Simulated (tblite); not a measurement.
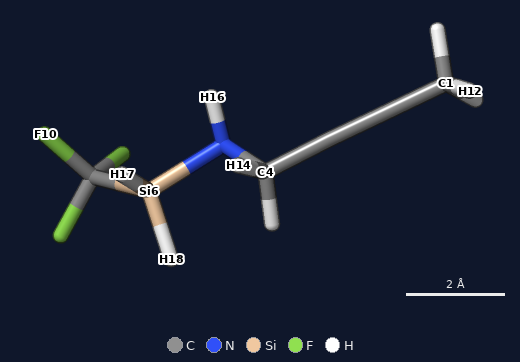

The structure as given in the input (stick view, seen at a tilt; atoms are numbered from 1 in the order of the input).

# Run report: C5H8F3NSi, geometry relaxation

C5H8F3NSi, SMILES CC#CCN[SiH2]C(F)(F)F, computed with GFN2-xTB geometry optimisation, gas phase (tblite 0.8.0).

It belongs to a series of runs on one base structure; here: H on C replaced by CH3.

Input
```
{"job": {"kind": "relax", "xc": "GFN2-xTB", "basis": "xTB"}, "charge": 0, "multiplicity": 1}
C      4.269200    -0.250300     0.644800
C      2.865700    -0.210900     0.155900
C      1.734100    -0.185800    -0.242200
C      0.367000    -0.125900    -0.763800
N     -0.611200    -0.385600     0.296600
Si    -2.204200    -0.275900    -0.569900
C     -3.628500    -0.255800     0.594500
F     -4.597200     0.567000     0.017000
F     -3.297800     0.149100     1.859700
F     -4.187900    -1.544700     0.573000
H      4.482000     0.651700     1.233100
H      4.976500    -0.431300    -0.178200
H      4.344100    -1.141300     1.308900
H      0.176900    -0.905500    -1.537600
H      0.152500     0.899000    -1.114100
H     -0.527500    -1.369300     0.619400
H     -2.230000    -1.396800    -1.530700
H     -2.092500     0.954000    -1.378200
```

The first line tells a small driver script what to run in tblite; the rest is the geometry in Å.

Run as:
```bash
OMP_NUM_THREADS=1 python <driver script> task.json out
```

Log
```
step      E/eV     max force
  0    -913.22403    3.730
  1    -913.60651    2.048
  2    -913.60847    6.352
  3    -913.84363    1.184
  4    -913.89805    0.629
  5    -913.94868    0.646
  6    -913.98382    0.711
  7    -914.03837    0.750
  8    -914.07875    0.531
  9    -914.10992    0.432
 10    -914.13710    0.405
 11    -914.16491    0.490
 12    -914.18322    0.335
 13    -914.19171    0.209
 14    -914.19734    0.195
 15    -914.20340    0.306
 16    -914.20992    0.367
 17    -914.21591    0.220
 18    -914.22116    0.147
 19    -914.22490    0.180
 20    -914.22723    0.176
 21    -914.22944    0.100
 22    -914.23126    0.102
 23    -914.23354    0.162
 24    -914.23648    0.192
 25    -914.24010    0.197
 26    -914.24454    0.176
 27    -914.25028    0.214
 28    -914.25716    0.271
 29    -914.26400    0.226
 30    -914.26958    0.178
 31    -914.27415    0.165
 32    -914.27916    0.215
 33    -914.28466    0.201
 34    -914.28911    0.131
 35    -914.29236    0.127
 36    -914.29546    0.153
 37    -914.29931    0.223
 38    -914.30413    0.235
 39    -914.30903    0.183
 40    -914.31295    0.204
 41    -914.31611    0.138
 42    -914.31864    0.190
 43    -914.32212    0.154
 44    -914.32578    0.147
 45    -914.32986    0.134
 46    -914.33168    0.121
 47    -914.33436    0.137
 48    -914.33681    0.130
 49    -914.33952    0.187
 50    -914.34126    0.107
 51    -914.34219    0.080
 52    -914.34324    0.111
 53    -914.34449    0.135
 54    -914.34576    0.134
 55    -914.34687    0.086
 56    -914.34805    0.094
 57    -914.34949    0.107
 58    -914.35113    0.133
 59    -914.35272    0.101
 60    -914.35412    0.099
 61    -914.35540    0.084
 62    -914.35653    0.104
 63    -914.35742    0.067
 64    -914.35799    0.053
 65    -914.35840    0.093
 66    -914.35870    0.072
 67    -914.35893    0.051
 68    -914.35908    0.026
 69    -914.35922    0.043
 70    -914.35938    0.066
 71    -914.35957    0.059
 72    -914.35977    0.052
 73    -914.36002    0.040
 74    -914.36033    0.061
 75    -914.36071    0.089
 76    -914.36113    0.072
 77    -914.36153    0.059
 78    -914.36188    0.049
 79    -914.36220    0.049
 80    -914.36256    0.064
 81    -914.36299    0.060
 82    -914.36352    0.066
 83    -914.36420    0.066
 84    -914.36509    0.085
 85    -914.36633    0.096
 86    -914.36801    0.167
 87    -914.36983    0.112
 88    -914.37047    0.339
 89    -914.37251    0.122
 90    -914.37341    0.072
 91    -914.37435    0.076
 92    -914.37511    0.072
 93    -914.37590    0.056
 94    -914.37649    0.041
 95    -914.37695    0.043
 96    -914.37736    0.047
 97    -914.37780    0.053
 98    -914.37835    0.082
 99    -914.37883    0.074
100    -914.37945    0.048
101    -914.37974    0.058
102    -914.37986    0.041
103    -914.37997    0.040
104    -914.38020    0.041
105    -914.38033    0.038
106    -914.38044    0.061
107    -914.38054    0.032
108    -914.38063    0.028
109    -914.38083    0.033
110    -914.38094    0.037
111    -914.38113    0.033
112    -914.38129    0.036
113    -914.38148    0.038
114    -914.38172    0.046
115    -914.38205    0.052
116    -914.38240    0.042
117    -914.38274    0.047
118    -914.38308    0.050
119    -914.38351    0.055
120    -914.38412    0.057
121    -914.38495    0.093
122    -914.38580    0.071
123    -914.38701    0.066
124    -914.38822    0.064
125    -914.38892    0.055
126    -914.38944    0.046
127    -914.38979    0.045
128    -914.39009    0.049
129    -914.39044    0.053
130    -914.39084    0.049
131    -914.39125    0.052
132    -914.39176    0.059
133    -914.39220    0.065
134    -914.39255    0.054
135    -914.39290    0.061
136    -914.39311    0.034
137    -914.39332    0.031
138    -914.39361    0.036
139    -914.39388    0.050
140    -914.39431    0.063
141    -914.39480    0.065
142    -914.39524    0.062
143    -914.39548    0.038
144    -914.39568    0.040
145    -914.39589    0.029
146    -914.39606    0.038
147    -914.39618    0.025
148    -914.39624    0.032
149    -914.39634    0.038
150    -914.39647    0.039
151    -914.39663    0.040
152    -914.39687    0.049
153    -914.39729    0.055
154    -914.39697    0.169
155    -914.39852    0.070
156    -914.39940    0.052
157    -914.39889    0.339
158    -914.40110    0.066
159    -914.40181    0.075
160    -914.39991    0.401
161    -914.40286    0.083
162    -914.40345    0.088
163    -914.40269    0.302
164    -914.40482    0.049
165    -914.40535    0.054
166    -914.40582    0.131
167    -914.40675    0.078
168    -914.40728    0.060
169    -914.40887    0.113
170    -914.40973    0.104
171    -914.41026    0.074
172    -914.41068    0.089
173    -914.41112    0.048
174    -914.41154    0.050
175    -914.41203    0.037
176    -914.41214    0.067
177    -914.41227    0.029
178    -914.41237    0.019
179    -914.41244    0.027
180    -914.41254    0.021
181    -914.41269    0.031
182    -914.41283    0.033
183    -914.41299    0.031
184    -914.41308    0.038
185    -914.41323    0.035
186    -914.41341    0.030
187    -914.41365    0.028
188    -914.41377    0.023
189    -914.41383    0.031
190    -914.41389    0.021
191    -914.41395    0.014
192    -914.41401    0.018
193    -914.41407    0.020
194    -914.41412    0.018
195    -914.41417    0.022
196    -914.41424    0.025
197    -914.41434    0.033
198    -914.41444    0.031
199    -914.41451    0.025
200    -914.41456    0.021
201    -914.41461    0.022
202    -914.41464    0.012
203    -914.41466    0.010
204    -914.41467    0.011
205    -914.41469    0.010
206    -914.41471    0.012
207    -914.41472    0.010
208    -914.41474    0.013
209    -914.41476    0.014
210    -914.41479    0.016
211    -914.41484    0.021
212    -914.41491    0.026
213    -914.41498    0.024
214    -914.41508    0.032
215    -914.41521    0.027
216    -914.41542    0.040
217    -914.41582    0.060
218    -914.41630    0.068
219    -914.41091    0.432
220    -914.41701    0.055
221    -914.41732    0.043
222    -914.41785    0.075
223    -914.41820    0.080
224    -914.41899    0.088
225    -914.41974    0.058
226    -914.42044    0.053
227    -914.42072    0.065
228    -914.41921    0.271
229    -914.42124    0.026
230    -914.42144    0.023
231    -914.42168    0.113
232    -914.42188    0.049
233    -914.42198    0.040
234    -914.42224    0.037
235    -914.42233    0.036
236    -914.42257    0.034
237    -914.42281    0.031
238    -914.42309    0.045
239    -914.42319    0.062
240    -914.42319    0.106
241    -914.42356    0.025
242    -914.42367    0.021
243    -914.42388    0.073
244    -914.42402    0.033
245    -914.42409    0.018
246    -914.42419    0.061
247    -914.42428    0.021
248    -914.42433    0.017
249    -914.42438    0.049
250    -914.42445    0.009
```

Trajectory as extended XYZ (Å, eV, eV/Å), 6 of the 251 frames kept, from step=0 to step=250
```
18
Properties=species:S:1:pos:R:3:forces:R:3 step=0 energy=-913.22403
C     4.2692   -0.2503    0.6448   -1.0850  -0.8350   0.1590
C     2.8657   -0.2109    0.1559    1.1170   0.0620   0.2080
C     1.7341   -0.1858   -0.2422   -0.2290  -0.0080  -0.3600
C     0.3670   -0.1259   -0.7638    0.4370  -0.3720   0.4520
N    -0.6112   -0.3856    0.2966   -2.2940  -0.6800  -0.8370
Si   -2.2042   -0.2759   -0.5699    3.6250   0.1050  -0.8740
C    -3.6285   -0.2558    0.5945   -1.5690  -0.3270   0.2560
F    -4.5972    0.5670    0.0170    0.7610  -0.8600   1.4150
F    -3.2978    0.1491    1.8597   -1.2520  -0.6060  -1.2440
F    -4.1879   -1.5447    0.5730    0.3060   1.7020   0.8190
H     4.4820    0.6517    1.2331    0.0720  -0.2980  -0.4110
H     4.9765   -0.4313   -0.1782   -0.3450   0.4480   0.2470
H     4.3441   -1.1413    1.3089    0.0080   0.5900  -0.2320
H     0.1769   -0.9055   -1.5376    0.7210   0.7710  -0.0930
H     0.1525    0.8990   -1.1141    0.3060  -0.5630  -0.1680
H    -0.5275   -1.3693    0.6194    0.3230   0.9060   0.1240
H    -2.2300   -1.3968   -1.5307   -0.4930   0.0560   0.1900
H    -2.0925    0.9540   -1.3782   -0.4090  -0.0890   0.3500
18
Properties=species:S:1:pos:R:3:forces:R:3 step=50 energy=-914.34126
C     4.0647   -0.3247    0.8891   -0.0350  -0.0240   0.0100
C     2.7710   -0.2587    0.2465    0.0520  -0.0040  -0.0130
C     1.7213   -0.2118   -0.3305   -0.0230  -0.0310  -0.0400
C     0.4760   -0.2245   -1.0719    0.0110   0.0000  -0.0270
N    -0.7017   -0.2598   -0.2167   -0.0020   0.0060  -0.0140
Si   -2.2695   -0.1228   -0.8599   -0.0060  -0.0170   0.0250
C    -3.3706   -0.4003    0.7050   -0.0760   0.0470   0.0580
F    -4.5584    0.2321    0.6233    0.0160  -0.0200  -0.0200
F    -2.7889    0.0504    1.8365   -0.0180  -0.0080   0.0690
F    -3.6629   -1.6989    0.9378    0.0260   0.0320  -0.0270
H     4.2562    0.5840    1.4596   -0.0010  -0.0290  -0.0270
H     4.8371   -0.4451    0.1279   -0.0200   0.0440   0.0510
H     4.0992   -1.1836    1.5590    0.0080   0.0240   0.0240
H     0.4856   -1.0978   -1.7412    0.0170   0.0240  -0.0150
H     0.4127    0.6743   -1.6946    0.0060  -0.0180  -0.0240
H    -0.5198   -0.6485    0.6990    0.0070  -0.0040  -0.0620
H    -2.7206   -1.1458   -1.8119    0.0220   0.0050  -0.0010
H    -2.5401    1.2233   -1.3686    0.0170  -0.0290   0.0340
18
Properties=species:S:1:pos:R:3:forces:R:3 step=100 energy=-914.37945
C     3.8185   -0.2127    1.0462   -0.0110   0.0010  -0.0070
C     2.6643   -0.2734    0.1787   -0.0210  -0.0080  -0.0030
C     1.7143   -0.3127   -0.5518   -0.0060   0.0050  -0.0040
C     0.5009   -0.3970   -1.3450   -0.0050  -0.0040  -0.0020
N    -0.6540   -0.5807   -0.4795    0.0070   0.0210   0.0120
Si   -2.2218   -0.0206   -0.8159   -0.0050   0.0320  -0.0360
C    -3.1533   -0.3310    0.8540   -0.0060   0.0090  -0.0090
F    -4.4223    0.1246    0.8208    0.0200  -0.0190  -0.0050
F    -2.5706    0.2684    1.9118   -0.0130   0.0030   0.0100
F    -3.2400   -1.6407    1.1793    0.0000  -0.0020  -0.0050
H     3.8200    0.7315    1.5890    0.0150   0.0040   0.0160
H     4.7349   -0.2878    0.4623   -0.0070  -0.0070  -0.0080
H     3.7835   -1.0345    1.7612    0.0180   0.0110  -0.0040
H     0.5903   -1.2250   -2.0631    0.0120  -0.0100   0.0030
H     0.3574    0.5278   -1.9099    0.0030  -0.0130  -0.0060
H    -0.4874   -1.2864    0.2239   -0.0010  -0.0200   0.0210
H    -3.0193   -0.7295   -1.8248    0.0030  -0.0010   0.0030
H    -2.2239    1.4213   -1.0489   -0.0030  -0.0020   0.0240
18
Properties=species:S:1:pos:R:3:forces:R:3 step=150 energy=-914.39647
C     3.8026   -0.0928    0.9747    0.0060   0.0060   0.0000
C     2.6317   -0.3026    0.1536   -0.0280   0.0110  -0.0080
C     1.6740   -0.4566   -0.5514    0.0200   0.0040   0.0100
C     0.4773   -0.6754   -1.3457   -0.0170  -0.0050   0.0010
N    -0.7130   -0.7597   -0.5155   -0.0300   0.0210  -0.0120
Si   -2.0754    0.2459   -0.6524    0.0320   0.0100  -0.0090
C    -3.2034   -0.3574    0.8054    0.0180   0.0010   0.0130
F    -4.5153   -0.2495    0.5180    0.0020   0.0120   0.0100
F    -3.0136    0.3509    1.9392   -0.0180  -0.0100  -0.0220
F    -3.0052   -1.6498    1.1491   -0.0020  -0.0060  -0.0070
H     3.7447    0.8795    1.4629    0.0020  -0.0010  -0.0020
H     4.6993   -0.1262    0.3565   -0.0040  -0.0010   0.0040
H     3.8697   -0.8680    1.7370   -0.0060  -0.0080  -0.0030
H     0.5948   -1.6023   -1.9242    0.0120  -0.0030   0.0050
H     0.3465    0.1519   -2.0476   -0.0110  -0.0090   0.0060
H    -0.6279   -1.4534    0.2138    0.0130   0.0010  -0.0020
H    -2.8404    0.0345   -1.8852   -0.0010  -0.0040   0.0180
H    -1.8552    1.6727   -0.3999    0.0100  -0.0200   0.0000
18
Properties=species:S:1:pos:R:3:forces:R:3 step=200 energy=-914.41456
C     3.6092    0.0943    0.8947    0.0000  -0.0040   0.0050
C     2.4899   -0.2790    0.0588   -0.0090   0.0010  -0.0060
C     1.5790   -0.5828   -0.6594    0.0140   0.0030   0.0130
C     0.4190   -0.9570   -1.4516    0.0020  -0.0010  -0.0040
N    -0.8025   -1.0135   -0.6618    0.0040   0.0060  -0.0060
Si   -1.7052    0.3810   -0.2799   -0.0040  -0.0060  -0.0100
C    -3.1893   -0.3313    0.7518   -0.0100   0.0070   0.0120
F    -4.3399   -0.3896    0.0526    0.0180  -0.0070   0.0080
F    -3.4583    0.4253    1.8367   -0.0100  -0.0060  -0.0100
F    -2.9802   -1.5817    1.2223    0.0000   0.0050  -0.0020
H     3.4429    1.0832    1.3207   -0.0060  -0.0010  -0.0020
H     4.5250    0.1141    0.3050   -0.0060  -0.0060  -0.0050
H     3.7258   -0.6253    1.7046    0.0000   0.0010  -0.0050
H     0.5928   -1.9358   -1.9130   -0.0020   0.0050   0.0010
H     0.2716   -0.2189   -2.2446    0.0010   0.0010   0.0050
H    -0.7970   -1.7951   -0.0195    0.0020  -0.0050   0.0050
H    -2.2714    0.9372   -1.5068    0.0020   0.0010   0.0030
H    -1.1201    1.4163    0.5778    0.0030   0.0070   0.0000
18
Properties=species:S:1:pos:R:3:forces:R:3 step=250 energy=-914.42445
C     3.6541   -0.0106    0.8817    0.0010   0.0070   0.0020
C     2.5111   -0.3085    0.0482    0.0070  -0.0030   0.0040
C     1.5823   -0.5495   -0.6706   -0.0010   0.0000   0.0020
C     0.4030   -0.8612   -1.4607    0.0000   0.0020   0.0020
N    -0.8043   -0.9418   -0.6515    0.0000  -0.0030  -0.0020
Si   -1.7498    0.4235   -0.2696    0.0030   0.0000   0.0000
C    -3.1924   -0.3533    0.7659   -0.0040   0.0080  -0.0010
F    -4.0756   -1.0457    0.0194    0.0000  -0.0050   0.0030
F    -3.9125    0.5830    1.4156    0.0030  -0.0020  -0.0010
F    -2.7624   -1.2141    1.7167   -0.0040  -0.0020   0.0020
H     3.5354    0.9709    1.3390   -0.0010   0.0050   0.0020
H     4.5629   -0.0128    0.2810   -0.0020  -0.0050   0.0000
H     3.7474   -0.7587    1.6682    0.0000  -0.0030  -0.0050
H     0.5540   -1.8175   -1.9751   -0.0030   0.0000  -0.0030
H     0.2527   -0.0809   -2.2108    0.0010  -0.0010  -0.0040
H    -0.7665   -1.7188   -0.0045    0.0030  -0.0020   0.0010
H    -2.3489    0.9576   -1.4897   -0.0030   0.0020  -0.0040
H    -1.1993    1.4800    0.5849    0.0010   0.0030   0.0050
```

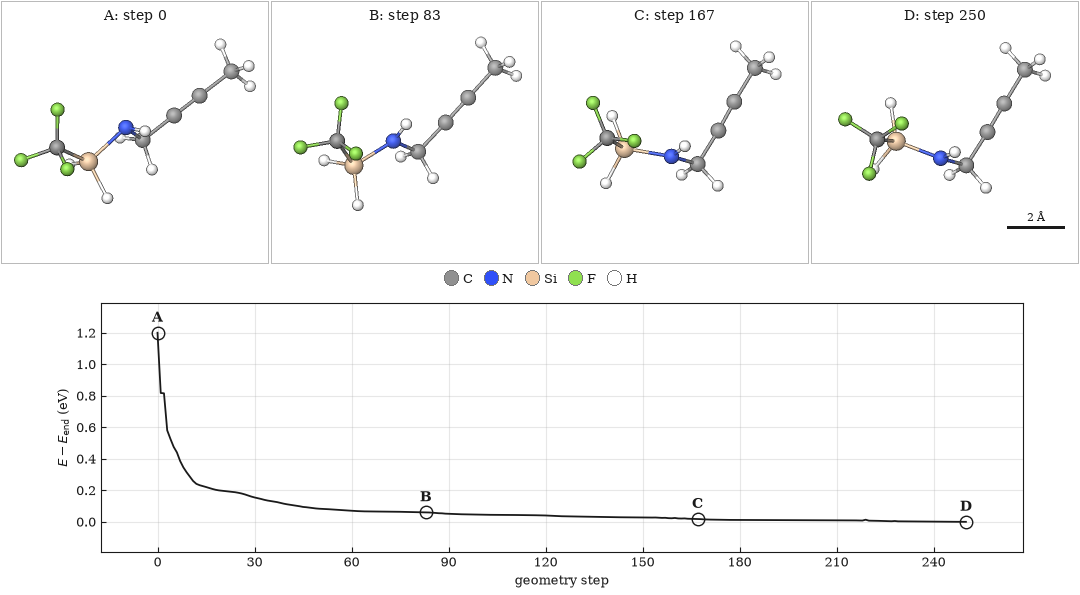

Frames of the relaxation (ball-and-stick view, seen at a tilt) above the curves, on which the letters mark them (steps are counted from 0).

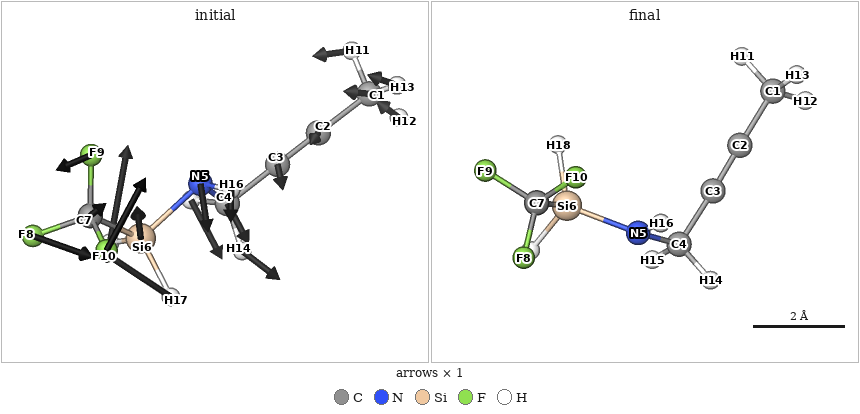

Before (left) and after (right) the relaxation, at one scale (ball-and-stick view, seen at a tilt). The black arrows give the displacements, at true length. H17 moves most after the best rigid fit: 2.38 Å. Largest moves by element: H 2.38 Å, F 1.87 Å, N 1.11 Å, C 1.03 Å, Si 0.92 Å. Among the contacts that change: N5–Si6 1.817 → 1.704 Å, Si6–C7 1.840 → 1.938 Å, C7–F10 1.405 → 1.353 Å, C7–F8 1.396 → 1.348 Å. Among the angles that change: C4–N5–Si6 103.3° → 122.7°, N5–Si6–H18 104.2° → 120.0°, Si6–N5–H16 106.0° → 119.5°. The energy falls by 1.200 eV in 250 geometry steps. Largest force component: 3.6 eV/Å at the start, 0.008 eV/Å at the end. (Atoms are counted from 1 in the order of the input.)

Key numbers

| quantity | value |
| --- | --- |
| outcome | converged |
| total energy | −914.4244 eV |
| hardware | 1 CPU thread, shared host |
| wall time | 3.6 s |
| peak memory | 0.18 GiB |

Hardware: one thread of Arm Neoverse N1. The machine was shared with other jobs.
